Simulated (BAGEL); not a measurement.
# doublet CH2BFN at 3 levels

We compute a comparison of 3 runs (ROHF/6-31G*, ROHF/6-311+G**, UHF/6-311+G**) of doublet CH2BFN. 

Program for the calculation: BAGEL 1.2.2.

5 further runs of the same task are left out: 4 that didn't finish, 1 set aside as unsound or not needed.

### 1 Starting point

The species is CH2BFN (6 atoms), meant as a doublet with charge 0. SMILES of the parent species: `N#C[BH2-]F`. Geometry: relaxed at GFN2-xTB. That shape belongs to the parent species and isn't relaxed for this state.

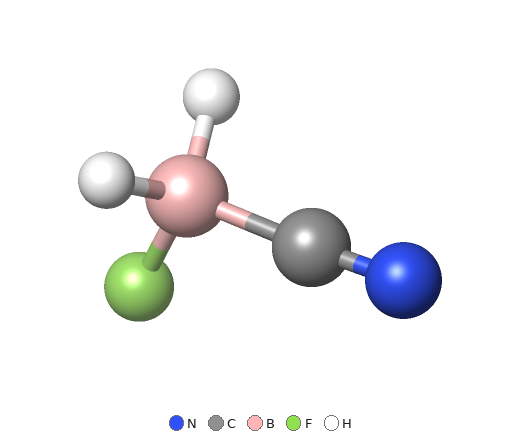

The structure, seen from a chosen angle (nitrogen blue, carbon grey, boron pink, fluorine green, hydrogen white).

### 2 The energy at ROHF/6-31G(d) (density fitting with qzvpp-jkfit, spherical functions) (run 1)

calc.json

```json
{ "bagel": [

{
  "title": "molecule",
  "basis": "6-31gs.json",
  "df_basis": "qzvpp-jkfit",
  "angstrom": true,
  "geometry": [
    { "atom": "N", "xyz": [    0.722410,   -1.937290,    0.820490 ] },
    { "atom": "C", "xyz": [    0.334710,   -0.937190,    0.389970 ] },
    { "atom": "B", "xyz": [   -0.120860,    0.456860,   -0.171960 ] },
    { "atom": "F", "xyz": [   -1.451330,    0.359680,   -0.727330 ] },
    { "atom": "H", "xyz": [    0.651130,    0.794000,   -1.057090 ] },
    { "atom": "H", "xyz": [   -0.136070,    1.263930,    0.745910 ] }
  ]
},
{ "title": "rohf", "nopen": 1 },
{ "title": "print", "file": "orbitals.molden", "orbitals": true }

]}
```

The basis set 6-31G* is read from a file made from the Basis Set Exchange's data (not shown).

On the command line:

```console
$ BAGEL_NUM_THREADS=1 BAGEL calc.json > calc.out
```

The program printed:

```text
* using 1 threads per process

  ===============================================================
  ===============================================================

  *** Geometry ***

  { "atom" : "N", "xyz" : [      1.365157,     -3.660948,      1.550501 ] },
  { "atom" : "C", "xyz" : [      0.632510,     -1.771032,      0.736936 ] },
  { "atom" : "B", "xyz" : [     -0.228392,      0.863340,     -0.324957 ] },
  { "atom" : "F", "xyz" : [     -2.742616,      0.679697,     -1.374455 ] },
  { "atom" : "H", "xyz" : [      1.230457,      1.500443,     -1.997611 ] },
  { "atom" : "H", "xyz" : [     -0.257135,      2.388482,      1.409566 ] },

  Number of auxiliary basis functions:      340

  Since a DF basis is specified, we compute 2- and 3-index integrals:
    o Being stored without compression. Storage requirement is 0.010 GB

  Number of basis functions:       60
  Number of electrons      :       29

    * METHOD: MOLECULE                             0.10

  *** Open-shell HF ***

  === Nuclear Repulsion ===
    87.6306700846

      * DIIS with orbital gradients will be used.

  === ROHF iteration (6-31gs.json) ===
      0       -217.25896106          0.05842731           0.03
      1       -217.35163041          0.05136576           0.03
      2       -217.38360986          0.04477180           0.03
      3       -217.49478522          0.00352781           0.03
      4       -217.49523218          0.00153972           0.03
      5       -217.49556408          0.00055389           0.03
      6       -217.49569847          0.00038654           0.03
      7       -217.49578045          0.00024380           0.03
      8       -217.49581920          0.00012956           0.03
      9       -217.49586019          0.00007483           0.03
[... 54 lines of this table left out ...]
     64       -217.49587744          0.00000005           0.03
     65       -217.49587745          0.00000006           0.03
     66       -217.49587744          0.00000002           0.03
     67       -217.49587744          0.00000001           0.03
    * SCF iteration converged.

    * S^2 (ROHF) is 0.7500

    * Permanent dipole moment:
           (   -0.389740,    -1.342458,     0.199009) a.u.

    * METHOD: ROHF                                 2.39

    * METHOD: PRINT                                0.01

  ===============================================================
```

It took 2.6 s on 1 thread of Arm Neoverse V1, shared host; peak memory 0.081 GiB.

### 3 A single-point energy at ROHF/6-311+G(d,p) (density fitting with qzvpp-jkfit) (run 2)

job.json

```json
{ "bagel": [

{
  "title": "molecule",
  "basis": "6-311+gss.json",
  "df_basis": "qzvpp-jkfit",
  "angstrom": true,
  "geometry": [
    { "atom": "N", "xyz": [       0.722410,      -1.937290,       0.820490 ] },
    { "atom": "C", "xyz": [       0.334710,      -0.937190,       0.389970 ] },
    { "atom": "B", "xyz": [      -0.120860,       0.456860,      -0.171960 ] },
    { "atom": "F", "xyz": [      -1.451330,       0.359680,      -0.727330 ] },
    { "atom": "H", "xyz": [       0.651130,       0.794000,      -1.057090 ] },
    { "atom": "H", "xyz": [      -0.136070,       1.263930,       0.745910 ] }
  ]
},

{
  "title": "rohf",
  "nopen": 1
},

{
  "title": "print",
  "file": "orbitals.molden",
  "orbitals": true
}

]}
```

The basis set 6-311+G** is read from a file made from the Basis Set Exchange's data (not shown).

On the command line:

```console
$ BAGEL_NUM_THREADS=1 BAGEL job.json > job.out
```

The program printed:

```text
* using 1 threads per process

  ===============================================================
  ===============================================================

  *** Geometry ***

  { "atom" : "N", "xyz" : [      1.365157,     -3.660948,      1.550501 ] },
  { "atom" : "C", "xyz" : [      0.632510,     -1.771032,      0.736936 ] },
  { "atom" : "B", "xyz" : [     -0.228392,      0.863340,     -0.324957 ] },
  { "atom" : "F", "xyz" : [     -2.742616,      0.679697,     -1.374455 ] },
  { "atom" : "H", "xyz" : [      1.230457,      1.500443,     -1.997611 ] },
  { "atom" : "H", "xyz" : [     -0.257135,      2.388482,      1.409566 ] },

  Number of auxiliary basis functions:      340

  Since a DF basis is specified, we compute 2- and 3-index integrals:
    o Being stored without compression. Storage requirement is 0.027 GB

  Number of basis functions:      100
  Number of electrons      :       29

    * METHOD: MOLECULE                             0.13

  *** Open-shell HF ***

  === Nuclear Repulsion ===
    87.6306700846

      * DIIS with orbital gradients will be used.

  === ROHF iteration (6-311+gss.json) ===
      0       -217.12527297          0.07260316           0.07
      1       -217.26190589          0.06599824           0.07
      2       -217.31602772          0.06056372           0.07
      3       -217.55563471          0.00499848           0.07
      4       -217.55688225          0.00224196           0.07
      5       -217.55760171          0.00077349           0.07
      6       -217.55789018          0.00053673           0.07
      7       -217.55807705          0.00035496           0.07
      8       -217.55819041          0.00017554           0.07
      9       -217.55827916          0.00012702           0.07
[... 38 lines of this table left out ...]
     48       -217.55830909          0.00000002           0.07
     49       -217.55830909          0.00000002           0.07
     50       -217.55830909          0.00000001           0.07
     51       -217.55830909          0.00000000           0.07
    * SCF iteration converged.

    * S^2 (ROHF) is 0.7500

    * Permanent dipole moment:
           (   -0.457470,    -1.392523,     0.170202) a.u.

    * METHOD: ROHF                                 3.73

    * METHOD: PRINT                                0.03

  ===============================================================
```

Wall time 4.2 s (1 thread of Arm Neoverse V1, shared host); peak memory 0.096 GiB.

### 4 A single-point energy at UHF/6-311+G(d,p) (density fitting with qzvpp-jkfit) (run 3)

Edit calc.json of step 2 so:

```diff
@@ -4,3 +4,3 @@
   "title": "molecule",
-  "basis": "6-31gs.json",
+  "basis": "6-311+gss.json",
   "df_basis": "qzvpp-jkfit",
@@ -16,3 +16,3 @@
 },
-{ "title": "rohf", "nopen": 1 },
+{ "title": "uhf", "nopen": 1 },
 { "title": "print", "file": "orbitals.molden", "orbitals": true }
```

The basis set 6-311+G** is read from a file made from the Basis Set Exchange's data (not shown).

On the command line:

```console
$ BAGEL_NUM_THREADS=1 BAGEL calc.json > calc.out
```

The program printed:

```text
* using 1 threads per process

  ===============================================================
  ===============================================================

  *** Geometry ***

  { "atom" : "N", "xyz" : [      1.365157,     -3.660948,      1.550501 ] },
  { "atom" : "C", "xyz" : [      0.632510,     -1.771032,      0.736936 ] },
  { "atom" : "B", "xyz" : [     -0.228392,      0.863340,     -0.324957 ] },
  { "atom" : "F", "xyz" : [     -2.742616,      0.679697,     -1.374455 ] },
  { "atom" : "H", "xyz" : [      1.230457,      1.500443,     -1.997611 ] },
  { "atom" : "H", "xyz" : [     -0.257135,      2.388482,      1.409566 ] },

  Number of auxiliary basis functions:      340

  Since a DF basis is specified, we compute 2- and 3-index integrals:
    o Being stored without compression. Storage requirement is 0.027 GB

  Number of basis functions:      100
  Number of electrons      :       29

    * METHOD: MOLECULE                             0.13

  *** Open-shell HF ***

  === Nuclear Repulsion ===
    87.6306700846

      * DIIS with orbital gradients will be used.

  === UHF iteration (6-311+gss.json) ===
      0       -217.12527297          0.07260316           0.07
      1       -217.27535283          0.06537151           0.07
      2       -217.33844559          0.05920569           0.07
      3       -217.56433245          0.00482662           0.07
      4       -217.56729100          0.00208221           0.07
      5       -217.56859328          0.00063411           0.07
      6       -217.56921354          0.00032713           0.07
      7       -217.56963336          0.00019448           0.07
      8       -217.56997999          0.00014319           0.07
      9       -217.57011523          0.00014296           0.07
[... 27 lines of this table left out ...]
     37       -217.57105380          0.00000002           0.07
     38       -217.57105380          0.00000002           0.07
     39       -217.57105380          0.00000001           0.07
     40       -217.57105380          0.00000001           0.07
    * SCF iteration converged.

    * S^2 (UHF) is 0.8995

    * Permanent dipole moment:
           (   -0.531213,    -1.145963,     0.065161) a.u.

    * METHOD: UHF                                  2.91

    * METHOD: PRINT                                0.03

  ===============================================================
```

Wall time 3.3 s (1 thread of Arm Neoverse V1, shared host); peak memory 0.096 GiB.

### 5 The series

| run | level | energy (Eh) | dipole moment (D) | ⟨S²⟩ | wall time |
| --- | --- | --- | --- | --- | --- |
| 1 | ROHF/6-31G* (density fitting with qzvpp-jkfit, spherical functions) | -217.495877 | 3.59 | 0.750 | 2.6 s |
| 2 | ROHF/6-311+G** (density fitting with qzvpp-jkfit) | -217.558309 | 3.75 | 0.750 | 4.2 s |
| 3 | UHF/6-311+G** (density fitting with qzvpp-jkfit) | -217.571054 | 3.21 | 0.899 | 3.3 s |

### 6 What came out

| quantity | value |
| --- | --- |
| run 3: total energy | -217.57105 Eh |
| run 3: dipole moment | 3.21 D |
| run 3: ⟨S²⟩ | 0.899 |

In words: The dipole moment (its size) runs from 3.21 D (UHF/6-311+G**) to 3.75 D (ROHF/6-311+G**). Spin contamination of the reference: run 3 ⟨S²⟩ = 0.90. All runs together took 10 s, the longest 4.2 s.
